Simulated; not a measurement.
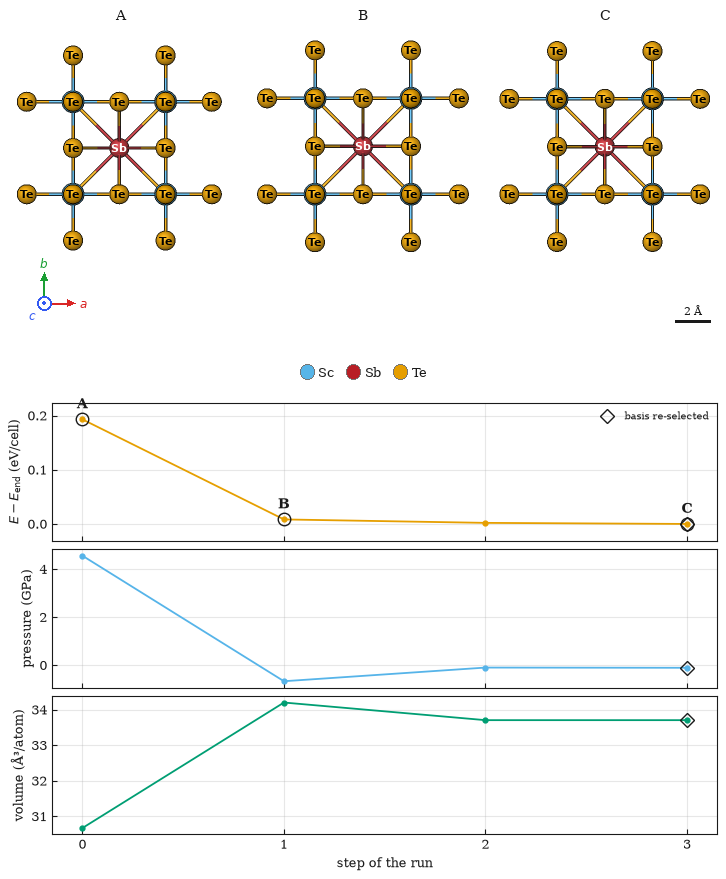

Frames of a relaxation of a crystal of ScSbTe₃ (a generated structure, set up in Pm-3m) (coarse preliminary run), marked on the history of the run. Style: ball-and-stick. Shown: the cell of the calculation, along the c axis.

Method: DFT PBE, scalar-relativistic, plane waves, PAW. Settings: plane-wave cutoff 420 eV; k-point mesh 4 × 4 × 4; occupations gaussian; smearing width 0.1 eV; no spin polarisation; cell and atoms relaxed; force threshold 0.04 eV/Å; at most 70 steps.

What happens along the run?

No atom moves by more than 0.005 Å relative to the cell. The drawn cell changes as follows: a = b = c 5.353 → 5.524 Å (+3.2 %); the volume changes by +9.9 %. Among the contacts that change: Sb–Te 3.785 → 3.906 Å, Sc–Te 2.676 → 2.762 Å. The space group stays Pm-3m (No. 221). The energy falls by 0.193 eV per cell of the calculation in 2 accepted moves (3 points after the start). All forces vanish by symmetry, so only the cell relaxes. The pressure goes from 4.56 to −0.11 GPa. The SCF was repeated once at an unchanged geometry on a basis and grid sized afresh for the cell, which shifted the energy by 2.0 meV per cell of the calculation at most. From step 0 to 1: volume +11.5 %, energy −0.185 eV per cell of the calculation. From step 1 to 3: volume −1.4 %, energy −8.3 meV per cell of the calculation.

| step | E − E(0), meV/atom | pressure, GPa | volume, Å³/atom | note |
| --- | --- | --- | --- | --- |
| 0 | 0.00 | 4.56 | 30.671 |  |
| 1 | -36.95 | -0.67 | 34.201 |  |
| 2 | -38.22 | -0.10 | 33.705 |  |
| 3 | -38.62 | -0.11 | 33.705 | same geometry, new basis |

Timing: the PBE cell relaxation behind this (5 atoms in its input) took 18 s of wall time on one thread of Intel Xeon Platinum 8488C (Sapphire Rapids), with a peak memory of 0.53 GiB. The command was `dft run input.yaml --threads 1 --pin off --max-ram 2560MiB --backend cpu --events-out ev --progress --plain --runs-dir out`. The host was shared with other jobs. The program was a development build.
